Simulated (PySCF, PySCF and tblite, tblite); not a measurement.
# C6H9NO: conformers and averaged spectra, part 2 of 2

PySCF and tblite. Atoms count from 0. The steps go on from the part before.

## 9. Couplings, conformer 1: B3LYP/pcSseg-1+pcJ-1

Job settings and geometry (Å):

```
{"job": {"xc": "B3LYP", "basis": {"default": "pcSseg-1", "H": "pcJ-1"}, "nuclei": ["H", "F", "P", "Si", "B"], "kind": "j"}, "charge": 0, "multiplicity": 1}
N     -0.641617    -1.829362     2.254825
C     -0.570187    -1.480167     1.153320
C     -0.467880    -1.022004    -0.233903
C      0.998231    -0.750057    -0.610964
C      1.503906     0.500783     0.090890
O      0.696960     1.613271    -0.192331
C     -0.627512     1.440619     0.238591
C     -1.291616     0.258497    -0.450320
H     -0.869733    -1.834164    -0.861476
H      1.633252    -1.615047    -0.364948
H      1.046511    -0.597653    -1.700984
H      2.520805     0.749841    -0.245781
H      1.548007     0.324471     1.185899
H     -1.162658     2.373425     0.008212
H     -0.660118     1.299676     1.339085
H     -1.340957     0.451836    -1.533765
H     -2.322390     0.128065    -0.086262
```

Output:

```text
coarse grid: 14248 points
cycle   1  E = -363.8075322113  dE =  1.025e+00  |g| = 7.167e-01  |ddm| = 3.347e+00
cycle   2  E = -363.5474049495  dE =  2.601e-01  |g| = 1.340e+00  |ddm| = 1.895e+00
cycle   3  E = -363.8995254890  dE = -3.521e-01  |g| = 2.488e-01  |ddm| = 1.334e+00
cycle   4  E = -363.9113217777  dE = -1.180e-02  |g| = 1.002e-01  |ddm| = 2.245e-01
cycle   5  E = -363.9132372470  dE = -1.915e-03  |g| = 2.330e-02  |ddm| = 8.890e-02
cycle   6  E = -363.9133426099  dE = -1.054e-04  |g| = 7.297e-03  |ddm| = 2.268e-02
cycle   7  E = -363.9133536220  dE = -1.101e-05  |g| = 1.181e-03  |ddm| = 6.563e-03
cycle   8  E = -363.9133539445  dE = -3.225e-07  |g| = 2.239e-04  |ddm| = 1.337e-03
final grid: 137800 points
cycle   9  E = -363.9890074365  dE = -5.342e-05  |g| = 6.187e-03  |ddm| = 3.223e-02
cycle  10  E = -363.9890001527  dE =  7.284e-06  |g| = 8.693e-03  |ddm| = 1.052e-02
cycle  11  E = -363.9890157485  dE = -1.560e-05  |g| = 1.010e-03  |ddm| = 6.378e-03
cycle  12  E = -363.9890159033  dE = -1.548e-07  |g| = 4.831e-04  |ddm| = 1.224e-03
cycle  13  E = -363.9890159388  dE = -3.551e-08  |g| = 2.364e-04  |ddm| = 4.217e-04
cycle  14  E = -363.9890159501  dE = -1.135e-08  |g| = 6.204e-05  |ddm| = 1.939e-04
cycle  15  E = -363.9890159509  dE = -7.719e-10  |g| = 8.870e-06  |ddm| = 6.012e-05
converged SCF energy = -363.9890159509

Indirect spin-spin couplings (Hz)
  i      j    bonds     total        FC       PSO       DSO        SD
  8 H    9 H    3      2.788     2.848     0.247    -0.307         -
  8 H   10 H    3      5.332     5.284    -0.204     0.252         -
  8 H   11 H    4      1.158     1.369     1.473    -1.684         -
  8 H   12 H    4     -0.958    -0.731     1.369    -1.596         -
  8 H   13 H    4      1.152     1.362     1.472    -1.682         -
  8 H   14 H    4     -0.960    -0.734     1.369    -1.596         -
  8 H   15 H    3      5.359     5.310    -0.207     0.256         -
  8 H   16 H    3      2.775     2.835     0.249    -0.309         -
  9 H   10 H    2    -14.841   -14.845     1.862    -1.858         -
  9 H   11 H    3      1.870     1.925     0.232    -0.287         -
  9 H   12 H    3      2.307     2.281    -0.044     0.070         -
  9 H   13 H    5      0.609     0.905     1.561    -1.857         -
  9 H   14 H    5     -0.248    -0.047     0.922    -1.124         -
  9 H   15 H    4     -0.411    -0.207     1.276    -1.479         -
  9 H   16 H    4      1.962     2.192     1.536    -1.766         -
 10 H   11 H    3      5.059     5.085     0.024    -0.050         -
 10 H   12 H    3     13.518    13.912     2.168    -2.562         -
 10 H   14 H    5     -0.324    -0.042     1.337    -1.619         -
 10 H   16 H    4     -0.410    -0.206     1.277    -1.480         -
 11 H   12 H    2    -13.782   -13.703     1.629    -1.707         -
 11 H   14 H    4     -0.740    -0.444     1.407    -1.703         -
 11 H   16 H    5      0.613     0.909     1.561    -1.857         -
 12 H   13 H    4     -0.740    -0.443     1.408    -1.704         -
 12 H   14 H    4      0.306     0.025    -1.680     1.961         -
 12 H   15 H    5     -0.323    -0.042     1.336    -1.618         -
 12 H   16 H    5     -0.247    -0.046     0.919    -1.119         -
 13 H   14 H    2    -13.790   -13.712     1.629    -1.708         -
 13 H   15 H    3      5.091     5.116     0.020    -0.046         -
 13 H   16 H    3      1.853     1.908     0.234    -0.289         -
 14 H   15 H    3     13.540    13.934     2.168    -2.562         -
 14 H   16 H    3      2.334     2.308    -0.048     0.074         -
 15 H   16 H    2    -14.862   -14.866     1.861    -1.857         -
```

It took 53 s on 1 thread of Arm Neoverse V1, shared host; peak memory 0.99 GiB.

This run: HOMO -7.36 eV, LUMO 0.26 eV; dipole 3.23 D.

## 10. Couplings, conformer 2: B3LYP/pcSseg-1+pcJ-1

Job settings and geometry (Å):

```
{"job": {"xc": "B3LYP", "basis": {"default": "pcSseg-1", "H": "pcJ-1"}, "nuclei": ["H", "F", "P", "Si", "B"], "kind": "j"}, "charge": 0, "multiplicity": 1}
N     -0.809324     3.412304     0.430169
C     -0.531062     2.334227     0.113892
C     -0.184010     0.967253    -0.262811
C     -1.299457    -0.024651     0.096215
C     -0.854377    -1.438246    -0.245874
O      0.348650    -1.776983     0.388669
C      1.407090    -0.938051     0.014377
C      1.136757     0.514528     0.375751
H     -0.057147     0.963823    -1.361650
H     -1.508840     0.041985     1.176037
H     -2.229003     0.225734    -0.438001
H     -0.748629    -1.538884    -1.347524
H     -1.606819    -2.170179     0.081702
H      1.594893    -1.021576    -1.077740
H      2.305024    -1.304653     0.532497
H      1.968689     1.154533     0.043515
H      1.060568     0.610866     1.470868
```

Output:

```text
coarse grid: 14248 points
cycle   1  E = -363.8077790138  dE =  1.032e+00  |g| = 7.151e-01  |ddm| = 3.399e+00
cycle   2  E = -363.5441957347  dE =  2.636e-01  |g| = 1.344e+00  |ddm| = 1.969e+00
cycle   3  E = -363.9002539688  dE = -3.561e-01  |g| = 2.434e-01  |ddm| = 1.404e+00
cycle   4  E = -363.9114064224  dE = -1.115e-02  |g| = 1.022e-01  |ddm| = 2.279e-01
cycle   5  E = -363.9134132089  dE = -2.007e-03  |g| = 2.351e-02  |ddm| = 9.473e-02
cycle   6  E = -363.9135203128  dE = -1.071e-04  |g| = 7.194e-03  |ddm| = 2.275e-02
cycle   7  E = -363.9135311765  dE = -1.086e-05  |g| = 1.213e-03  |ddm| = 6.610e-03
cycle   8  E = -363.9135315095  dE = -3.330e-07  |g| = 2.567e-04  |ddm| = 1.344e-03
final grid: 137800 points
cycle   9  E = -363.9895138730  dE = -4.504e-05  |g| = 6.854e-03  |ddm| = 2.524e-02
cycle  10  E = -363.9895034801  dE =  1.039e-05  |g| = 9.977e-03  |ddm| = 1.171e-02
cycle  11  E = -363.9895238131  dE = -2.033e-05  |g| = 1.354e-03  |ddm| = 7.379e-03
cycle  12  E = -363.9895241212  dE = -3.081e-07  |g| = 5.845e-04  |ddm| = 1.473e-03
cycle  13  E = -363.9895241825  dE = -6.127e-08  |g| = 2.176e-04  |ddm| = 4.918e-04
cycle  14  E = -363.9895241920  dE = -9.492e-09  |g| = 5.792e-05  |ddm| = 2.053e-04
cycle  15  E = -363.9895241927  dE = -6.904e-10  |g| = 9.498e-06  |ddm| = 6.324e-05
converged SCF energy = -363.9895241927

Indirect spin-spin couplings (Hz)
  i      j    bonds     total        FC       PSO       DSO        SD
  8 H    9 H    3     13.454    13.781     2.183    -2.510         -
  8 H   10 H    3      4.302     4.272    -0.089     0.119         -
  8 H   12 H    4     -0.530    -0.302     1.233    -1.461         -
  8 H   14 H    4     -0.532    -0.304     1.234    -1.462         -
  8 H   15 H    3      4.303     4.273    -0.089     0.119         -
  8 H   16 H    3     13.458    13.785     2.183    -2.509         -
  9 H   10 H    2    -14.831   -14.856     1.808    -1.783         -
  9 H   11 H    3     13.212    13.606     2.182    -2.577         -
  9 H   12 H    3      5.178     5.198    -0.003    -0.017         -
  9 H   13 H    5     -0.317    -0.042     1.344    -1.619         -
  9 H   15 H    4     -0.631    -0.421     1.295    -1.506         -
 10 H   11 H    3      2.400     2.387     0.003     0.010         -
 10 H   12 H    3      1.874     1.936     0.259    -0.321         -
 10 H   13 H    5     -0.228    -0.042     0.881    -1.067         -
 10 H   14 H    5      0.497     0.790     1.552    -1.845         -
 10 H   15 H    4      1.811     2.035     1.517    -1.741         -
 10 H   16 H    4     -0.632    -0.421     1.295    -1.505         -
 11 H   12 H    2    -13.544   -13.440     1.687    -1.790         -
 11 H   13 H    4      0.233    -0.023    -1.544     1.801         -
 11 H   14 H    4     -0.741    -0.435     1.453    -1.759         -
 11 H   15 H    5     -0.227    -0.041     0.880    -1.066         -
 11 H   16 H    5     -0.317    -0.042     1.343    -1.619         -
 12 H   13 H    4     -0.739    -0.433     1.452    -1.758         -
 12 H   14 H    4      0.169     0.463     1.746    -2.040         -
 12 H   15 H    5      0.496     0.789     1.552    -1.845         -
 13 H   14 H    2    -13.549   -13.446     1.686    -1.790         -
 13 H   15 H    3      2.406     2.393     0.003     0.010         -
 13 H   16 H    3     13.213    13.607     2.182    -2.576         -
 14 H   15 H    3      1.867     1.930     0.260    -0.323         -
 14 H   16 H    3      5.192     5.211    -0.004    -0.015         -
 15 H   16 H    2    -14.830   -14.855     1.809    -1.784         -
```

It took 54 s on 1 thread of Arm Neoverse V1, shared host; peak memory 0.97 GiB.

In short: HOMO -7.58 eV, LUMO 0.44 eV; dipole 3.37 D.

## 11. Averages: properties at PBE0/pcSseg-1

Job settings and geometry (Å):

```
{"job": {"study": "conf", "smiles": "N#CC1CCOCC1", "search": {"seed": 3033, "n_embed": 90, "ff_keep": 14, "window": 4.0, "nmax": 7, "temps": [150, 200, 250, 298.15, 400], "t_ref": 298.15, "order": 0.002, "geom": true}, "level": {"nmr": {"xc": "PBE0", "basis": "pcSseg-1"}, "sp": {"xc": "PBE0", "basis": "def2-TZVP"}, "j": {"xc": "B3LYP", "basis": {"default": "pcSseg-1", "H": "pcJ-1"}, "nuclei": ["H", "F", "P", "Si", "B"], "top": 4}}, "kind": "conf"}, "charge": 0, "multiplicity": 1}
N     -0.809324     3.412304     0.430169
C     -0.531062     2.334227     0.113892
C     -0.184010     0.967253    -0.262811
C     -1.299457    -0.024651     0.096215
C     -0.854377    -1.438246    -0.245874
O      0.348650    -1.776983     0.388669
C      1.407090    -0.938051     0.014377
C      1.136757     0.514528     0.375751
H     -0.057147     0.963823    -1.361650
H     -1.508840     0.041985     1.176037
H     -2.229003     0.225734    -0.438001
H     -0.748629    -1.538884    -1.347524
H     -1.606819    -2.170179     0.081702
H      1.594893    -1.021576    -1.077740
H      2.305024    -1.304653     0.532497
H      1.968689     1.154533     0.043515
H      1.060568     0.610866     1.470868
```

Output:

```text
conformer  sym    E(xTB)   E(DFT)   G(298.15 K)  weight  dipole/D
    1     Cs      0.000    0.000    0.143   0.4400    3.325
    2     Cs      0.220    0.001    0.000   0.5600    3.494

mean shielding (ppm) by class
class atoms           150 K      200 K      250 K   298.15 K      400 K
  0 N  0            -39.012    -39.061    -39.084    -39.096    -39.106
  1 C  1             57.766     57.766     57.766     57.766     57.766
  2 C  2            158.534    158.546    158.552    158.555    158.558
  3 C  3,7          153.016    153.022    153.025    153.026    153.028
  4 C  4,6          117.837    117.867    117.881    117.888    117.894
  5 O  5            287.842    287.848    287.851    287.852    287.854
  6 H  8             29.019     29.014     29.011      29.01     29.009
  7 H  9,16          29.765     29.768     29.769     29.769      29.77
  8 H  10,15         29.749     29.748     29.747     29.747     29.746
  9 H  11,13         27.886      27.88     27.877     27.876     27.874
 10 H  12,14         27.458      27.46     27.461     27.462     27.462
```

The search (ETKDG and KDG, MMFF94s, GFN2-xTB) embedded 90 structures, kept 4 distinct ones after the force field and 4 after xTB; 2 were carried on (window 4.0 kcal/mol at the search's own energies). Energies: PBE0/def2-TZVP with D3(BJ).

The conformers at 298 K:

| no. | group | mirror pair | ΔE xTB | ΔE DFT | ΔG | weight (%) | μ (D) | A, B, C (GHz) |
| --- | --- | --- | --- | --- | --- | --- | --- | --- |
| 1 | Cs | no | 0.00 | 0.00 | 0.14 | 44.0 | 3.33 | 3.27, 1.76, 1.57 |
| 2 | Cs | no | 0.22 | 0.00 | 0.00 | 56.0 | 3.49 | 4.63, 1.41, 1.15 |

Energies in kcal/mol. ΔG holds xTB vibrations and rotation, symmetry numbers and mirror pairs.

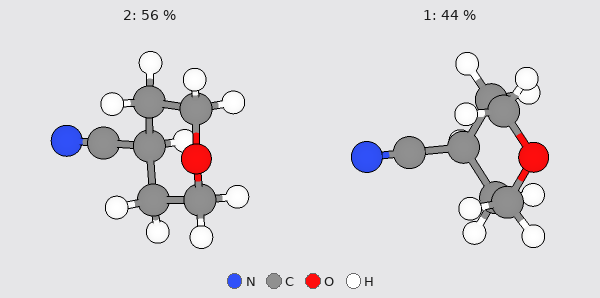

Conformers, most populated first.

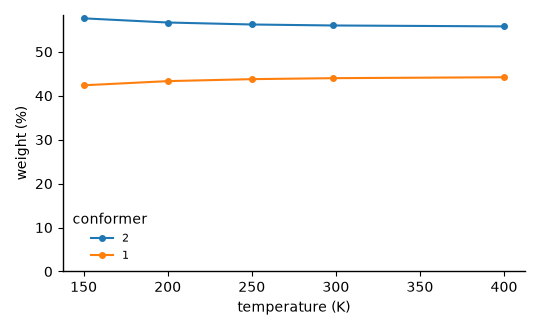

Weights against temperature.

How the weights hang on the way they are made:

| scheme | 2 | 1 | mean μ (D) |
| --- | --- | --- | --- |
| DFT free energy | 56 | 44 | 3.42 |
| DFT energy, symmetry counted | 50 | 50 | 3.41 |
| DFT energy alone | 50 | 50 | 3.41 |
| xTB energy, symmetry counted | 41 | 59 | 3.39 |
| xTB free energy | 47 | 53 | 3.40 |
| lowest conformer only | 100 | 0 | 3.49 |
| equal weights | 50 | 50 | 3.41 |
| conformers found from three starts alone | 100 | 0 | 3.49 |

Shifts against references run at the same level ($^{15}$N NH3 265.7, $^{1}$H TMS 31.27, $^{17}$O H2O 334.6, $^{13}$C TMS 184.4 ppm of shielding), by class of atoms, at 298 K:

| atoms | environment | no. 2 | no. 1 | average |
| --- | --- | --- | --- | --- |
| C1 | nitrile carbon | 126.6 | 126.7 | 126.6 |
| C4, C6 | sp3 CH2 bonded to O | 67.9 | 64.8 | 66.5 |
| C3, C7 | sp3 CH2 in a ring | 31.7 | 31.0 | 31.4 |
| C2 | sp3 CH α to a nitrile | 26.4 | 25.1 | 25.9 |
| H12, H14 | hydrogen on an sp3 CH2 bonded to O | 3.90 | 3.68 | 3.80 |
| H11, H13 | hydrogen on an sp3 CH2 bonded to O | 3.12 | 3.73 | 3.39 |
| H8 | hydrogen on an sp3 CH α to a nitrile | 2.02 | 2.56 | 2.26 |
| H10, H15 | hydrogen on an sp3 CH2 in a ring | 1.44 | 1.62 | 1.52 |
| H9, H16 | hydrogen on an sp3 CH2 in a ring | 1.61 | 1.36 | 1.50 |
| N0 | nitrile nitrogen | 302.5 | 307.7 | 304.8 |
| O5 | ether oxygen | 47.0 | 46.3 | 46.7 |

Couplings (Hz, B3LYP/pcSseg-1+pcJ-1; one pair named for each class), from conformers that hold 100 % of the weight:

| pair | bonds | no. 2 | no. 1 | average |
| --- | --- | --- | --- | --- |
| H9–H10 | 2 | -14.8 | -14.8 | -14.8 |
| H11–H12 | 2 | -13.6 | -13.8 | -13.7 |
| H8–H9 | 3 | 13.5 | 2.8 | 8.8 |
| H9–H11 | 3 | 13.2 | 1.9 | 8.2 |
| H10–H12 | 3 | 1.9 | 13.5 | 7.0 |
| H8–H10 | 3 | 4.3 | 5.3 | 4.8 |
| H9–H12 | 3 | 5.2 | 2.3 | 3.9 |
| H10–H11 | 3 | 2.4 | 5.1 | 3.6 |
| H10–H15 | 4 | 1.8 | 0.0 | 1.0 |
| H9–H16 | 4 | 0.0 | 2.0 | 0.9 |
| H11–H14 | 4 | -0.7 | -0.7 | -0.7 |
| H8–H12 | 4 | -0.5 | -1.0 | -0.7 |
| H9–H15 | 4 | -0.6 | -0.4 | -0.5 |
| H8–H11 | 4 | 0.0 | 1.1 | 0.5 |

Effective distances for nuclear Overhauser effects, ⟨r⁻⁶⟩^(−1/6) over all pairs of two classes (Å): H9···H10 1.99; H11···H12 2.00; H8···H10 2.45; H10···H11 2.75; H9···H12 2.76; H8···H9 2.77; H8···H11 2.84; H10···H12 2.99.

## 12. What came out

The summary covers parts 1 to 2.

```
                                quantity                                                value
                              conformers  2; the first in weight is no. 2 (Cs), 56 % at 298 K
                 root-mean-square dipole                                               3.42 D
averaged $^{13}$C shifts (PBE0/pcSseg-1)                          126.6, 66.5, 31.4, 25.9 ppm
 averaged $^{1}$H shifts (PBE0/pcSseg-1)                     3.80, 3.39, 2.26, 1.52, 1.50 ppm
```

Conformer 2 leads with 56 % at 298 K, and its share goes from 58 % at 150 K to 56 % at 400 K. Among conformers over 5 %, H11, H13 differ by 0.61 ppm, while the average moves by 0.01 ppm from 150 to 400 K. Among vicinal couplings, H10–H12 differs most between the conformers listed (1.9 for no. 2, 13.5 for no. 1; average 7.0 Hz).
